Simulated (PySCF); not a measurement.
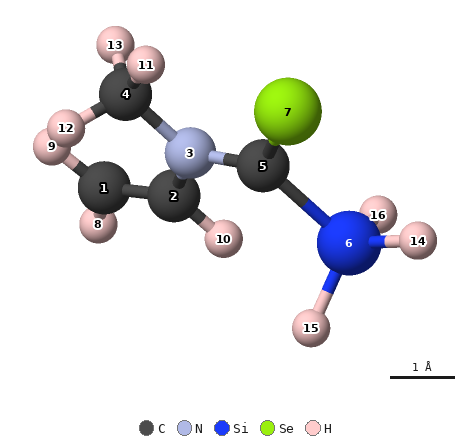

**Figure 1.** The structure as given in the input (ball-and-stick view, seen at a tilt; atoms are numbered from 1 in the order of the input).

C4H9NSeSi: NMR shielding calculation

The run: NMR shielding calculation of C4H9NSeSi, SMILES C=CN(C)C([SiH3])=[Se]. Method and program: GIAO B3LYP/pcSseg-1 NMR shielding, non-relativistic, gas phase (PySCF 2.14.0).

The geometry comes from this level: GFN2-xTB. Figures and captions count atoms from 1; the log counts them from 0 in places.

**Input**
```
{"job": {"kind": "nmr", "xc": "B3LYP", "basis": "pcSseg-1", "pop": false}, "charge": 0, "multiplicity": 1}
C      2.059609    -0.635835    -0.872645
C      0.766609    -0.561219    -0.573387
N      0.174413     0.379414     0.253946
C      1.056564     1.365963     0.840881
C     -1.146188     0.363284     0.490554
Si    -2.317776    -0.938278    -0.281398
Se    -1.967606     1.563805     1.562432
H      2.407881    -1.412823    -1.527870
H      2.806431     0.039660    -0.498858
H      0.077611    -1.279877    -0.991094
H      0.479267     2.041702     1.467809
H      1.545683     1.941173     0.053906
H      1.811599     0.870840     1.452576
H     -3.660952    -0.651719     0.189473
H     -2.229074    -0.814258    -1.739742
H     -1.871670    -2.262888     0.162005
```

The first line tells a small driver script what to run in PySCF; the rest is the geometry in Å.

Command:
```bash
OMP_NUM_THREADS=1 python <driver script> task.json out
```

**Log**
```
coarse grid: 61832 points
cycle   1  E = -2903.3099045714  dE = -2.024e-01  |g| = 7.729e-01  |ddm| = 3.779e+00
cycle   2  E = -2903.1490287363  dE =  1.609e-01  |g| = 9.229e-01  |ddm| = 1.545e+00
cycle   3  E = -2903.2991679700  dE = -1.501e-01  |g| = 5.530e-01  |ddm| = 1.516e+00
cycle   4  E = -2903.3756416506  dE = -7.647e-02  |g| = 6.972e-02  |ddm| = 5.948e-01
cycle   5  E = -2903.3763077633  dE = -6.661e-04  |g| = 3.470e-02  |ddm| = 9.513e-02
cycle   6  E = -2903.3766529798  dE = -3.452e-04  |g| = 9.091e-03  |ddm| = 4.859e-02
cycle   7  E = -2903.3766772272  dE = -2.425e-05  |g| = 2.777e-03  |ddm| = 1.172e-02
cycle   8  E = -2903.3766789190  dE = -1.692e-06  |g| = 3.343e-04  |ddm| = 2.420e-03
final grid: 129176 points
cycle   9  E = -2903.3766379172  dE = -4.111e-08  |g| = 3.949e-04  |ddm| = 1.830e-03
cycle  10  E = -2903.3766378698  dE =  4.741e-08  |g| = 5.838e-04  |ddm| = 1.032e-03
cycle  11  E = -2903.3766379560  dE = -8.623e-08  |g| = 1.021e-04  |ddm| = 6.549e-04
cycle  12  E = -2903.3766379582  dE = -2.147e-09  |g| = 2.486e-05  |ddm| = 9.452e-05
cycle  13  E = -2903.3766379583  dE = -1.219e-10  |g| = 1.033e-05  |ddm| = 3.373e-05
```

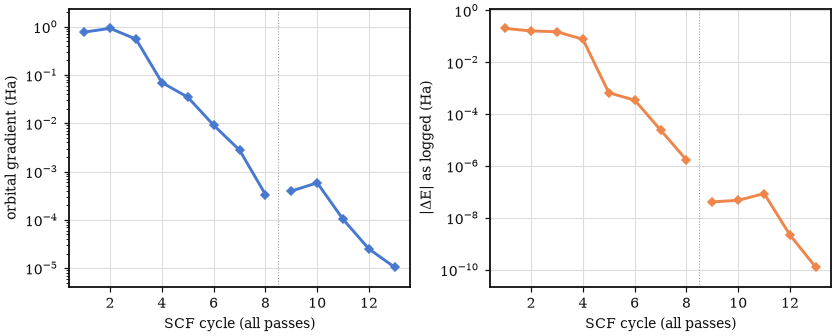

**Figure 2.** Convergence of the self-consistent field: orbital gradient and size of the energy change against the SCF cycle. The dotted line marks the change from a coarse to the final integration grid. The first 8 cycles use a coarse grid, the final grid takes over at cycle 9, and the field converges after 13 cycles in all.

```
converged SCF energy = -2903.3766379583

GIAO shielding tensors (ppm)
atom      isotropic    diamagn.    paramagn.     s11        s22        s33       span
  0 C       81.723     254.599    -172.876     -1.713     81.597    165.283    166.996
  1 C       35.479     256.386    -220.907    -66.337     59.000    113.774    180.111
  2 N       39.676     331.457    -291.781   -104.464     51.854    171.638    276.101
  3 C      147.424     246.223     -98.799    121.624    150.487    170.163     48.539
  4 C      -65.132     255.585    -320.717   -267.074    -50.385    122.062    389.136
  5 Si     405.476     879.635    -474.159    324.542    436.473    455.414    130.872
  6 Se     194.385    3000.103   -2805.718  -1612.890    603.819   1592.227   3205.116
  7 H       27.208      29.854      -2.646     25.321     26.561     29.743      4.422
  8 H       27.191      32.381      -5.191     24.581     25.203     31.788      7.207
  9 H       24.910      34.610      -9.700     21.225     22.866     30.640      9.415
 10 H       25.014      30.002      -4.988     17.088     26.605     31.350     14.262
 11 H       29.163      30.753      -1.590     25.320     27.191     34.977      9.657
 12 H       29.160      30.769      -1.609     25.314     27.209     34.957      9.644
 13 H       26.747      28.795      -2.049     21.740     28.578     29.921      8.181
 14 H       26.997      29.695      -2.698     22.895     26.595     31.500      8.605
 15 H       26.996      29.696      -2.700     22.899     26.595     31.495      8.596
```

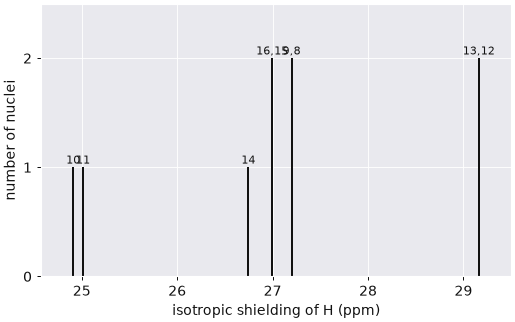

**Figure 3.** Isotropic shieldings of the hydrogen nuclei in this fixed geometry, labelled by atom number; shielding grows to the right, so chemical shift grows to the left. The least shielded is H10 (24.9 ppm), the most shielded H12 (29.2 ppm).

**Results in brief**

```csv
quantity,value
outcome,converged
total energy,−2903.376638 hartree
HOMO,−5.49 eV
LUMO,−1.97 eV
dipole moment,3.32 D
"isotropic shielding, C",−65.1 to 147.4 ppm
"isotropic shielding, N",39.7 ppm
"isotropic shielding, Si",405.5 ppm
"isotropic shielding, Se",194.4 ppm
"isotropic shielding, H",24.9 to 29.2 ppm
hardware,"1 CPU thread, shared host"
wall time,55 s
peak memory,1 GiB
```

**Remarks**

Spin–orbit coupling is left out, which matters for the heavy atoms.

Hardware: one thread of Arm Neoverse N1. The machine was shared with other jobs.
